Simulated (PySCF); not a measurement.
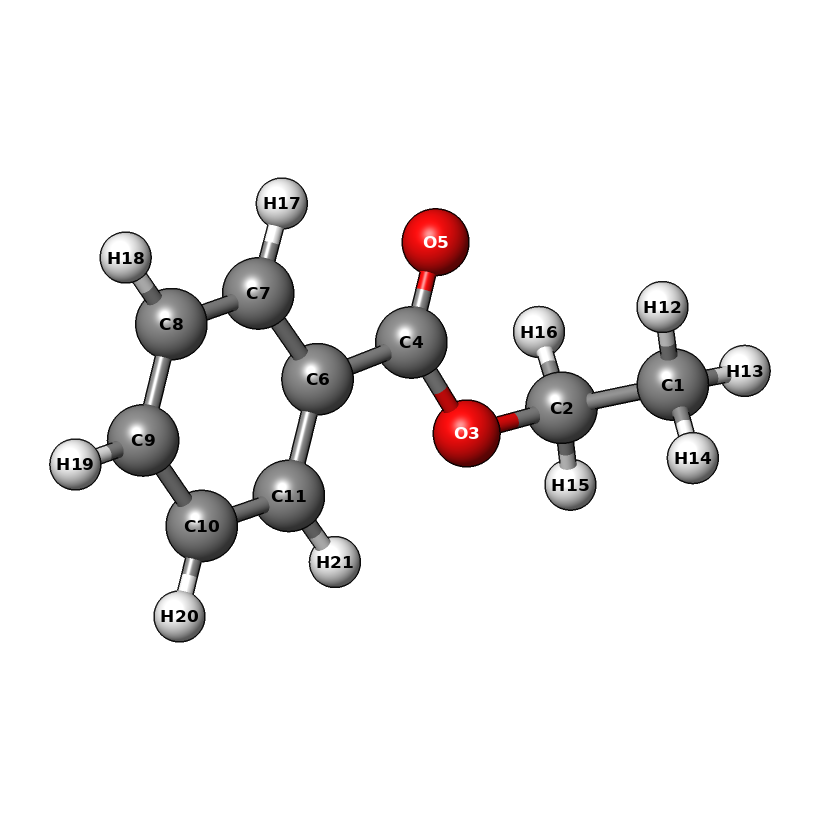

Every bond is drawn as one stick. The computed structure is the end point of a GFN2-xTB optimisation. No frequency run is at hand to confirm it as a minimum. Computed with PBE0/pcSseg-1 (PySCF 2.14.0).

List the Mayer bond orders of C1–C2, C2–O3, O3–C4, C4–O5, C4–C6, C6–C7, C6–C11, C7–C8, C8–C9, C9–C10, C10–C11 (bonds between heavy atoms, one of each equivalent set).

```json
{"bond": "C1–C2", "Mayer order": "1.07", "length (Å)": "1.522"}
{"bond": "C2–O3", "Mayer order": "0.84", "length (Å)": "1.426"}
{"bond": "O3–C4", "Mayer order": "1.09", "length (Å)": "1.341"}
{"bond": "C4–O5", "Mayer order": "1.91", "length (Å)": "1.208"}
{"bond": "C4–C6", "Mayer order": "0.98", "length (Å)": "1.484"}
{"bond": "C6–C7", "Mayer order": "1.42", "length (Å)": "1.393"}
{"bond": "C6–C11", "Mayer order": "1.37", "length (Å)": "1.392"}
{"bond": "C7–C8", "Mayer order": "1.43", "length (Å)": "1.382"}
{"bond": "C8–C9", "Mayer order": "1.42", "length (Å)": "1.386"}
{"bond": "C9–C10", "Mayer order": "1.43", "length (Å)": "1.386"}
{"bond": "C10–C11", "Mayer order": "1.43", "length (Å)": "1.382"}
```

Timing: the PBE0/pcSseg-1 NMR shielding run behind this (21 atoms in its input) took 48 s (wall time) on one thread (processor not recorded).
